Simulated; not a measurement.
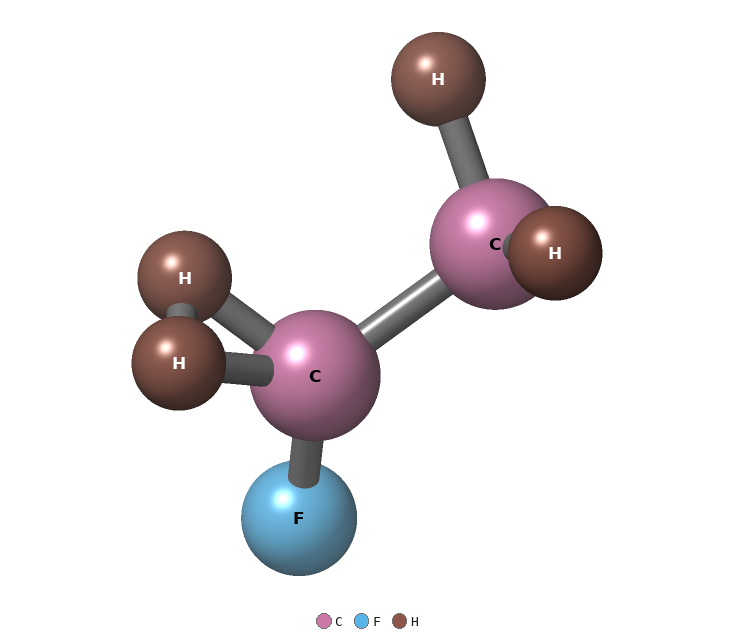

The structure as it stands in the input.

Input:

```yaml
crystal:
  periodic: [false, false, false]
  atoms:
    - {symbol: C, position_ang: [-0.306960, -0.060668, -0.550332]}
    - {symbol: C, position_ang: [0.382833, 0.106480, 0.678573]}
    - {symbol: F, position_ang: [0.747111, 1.233510, 1.075738]}
    - {symbol: H, position_ang: [-1.238797, -0.614497, -0.323466]}
    - {symbol: H, position_ang: [1.017091, -0.737387, 0.774521]}
    - {symbol: H, position_ang: [0.644178, -0.712100, 1.358144]}
    - {symbol: H, position_ang: [0.256960, -0.812257, -1.136470]}
basis:
  gaussian: {orbitals: def2-SVP}
total_charge: 1
hamiltonian: {xc: pbe, dispersion: d4}
relax: {f_tol: 0.03, max_steps: 250}
```

Command:

```sh
dft run in.yaml --threads 2 --pin off --events-out ev --progress --plain --max-ram 4352MiB
```

What the program printed (its end):

```
696 factors; their error is unknown
mean field -4837.42221720 eV, -177.7719875594 hartree, gradient 2.0e-5 eV, S^2 0.000000; 1 other end points of the search recorded, 0 dependent functions left out
the calculation of the forces begins
reference -4837.42223896 eV, -177.7719883591 hartree; 12, 12 occupied and 50, 50 virtual orbitals, 696 factors
Total energy: -4837.47477939 eV, -177.7739191846 hartree
Atom 0 at    -0.258575    -0.570237     0.021086 Å, force    -0.002625    -0.000812    -0.000755 eV/Å
Atom 1 at     0.782441     0.231757     0.577938 Å, force     0.001629     0.003967     0.001902 eV/Å
Atom 2 at     0.590513     1.440711     0.894897 Å, force     0.000210    -0.001123    -0.000751 eV/Å
Atom 3 at    -1.228374    -0.056691    -0.111762 Å, force     0.001124    -0.000641     0.000321 eV/Å
Atom 4 at     1.819191    -0.126906     0.775257 Å, force    -0.000168    -0.000686    -0.000033 eV/Å
Atom 5 at    -0.338273    -1.498246     0.652016 Å, force    -0.000082    -0.000531    -0.000323 eV/Å
Atom 6 at     0.135493    -1.017306    -0.932724 Å, force    -0.000087    -0.000174    -0.000361 eV/Å
Dipole moment:     0.108541    -0.552872    -0.137449 e Å
```

The run behind this (7 atoms in its input) took 18 s (wall time) on 2 threads of Intel Xeon Platinum 8488C. The host was shared with other jobs. The program was a development build.
